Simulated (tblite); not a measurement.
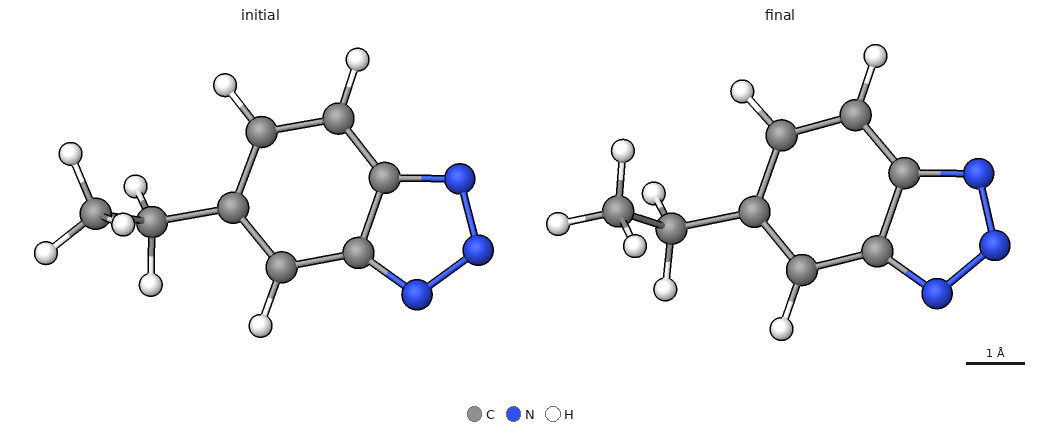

The structure of C8H8N3 (charge −1) before (left) and after (right) a relaxation, at one scale.

Style: ball-and-stick. Shown at a tilt.

The calculation used tblite 0.8.0, GFN2-xTB geometry optimisation, gas phase. 

Question: What changed between the two?

Answer: Over 53 geometry steps the energy falls by 10.9 kcal/mol. The largest move after the best rigid fit is that of an H atom, 0.61 Å. Largest moves by element: H 0.61 Å, C 0.12 Å, N 0.11 Å. Near-neighbour distances that change, for instance: C–C 1.381 → 1.436 Å, C–C 1.471 → 1.508 Å, C–H 1.125 → 1.089 Å, C–N 1.324 → 1.352 Å. Among the angles between lasting bonds that change: C–C–H 103.9° → 109.8°, C–C–H 115.6° → 121.2°, N–N–N 108.8° → 113.8°. Among other motions, torsion angles change about C–C by about 30°.

Timing: the GFN2-xTB geometry optimisation behind this (19 atoms in its input) needed 0.43 s on one thread of Arm Neoverse V1, with a peak memory of 0.18 GiB. The host was shared with other jobs.
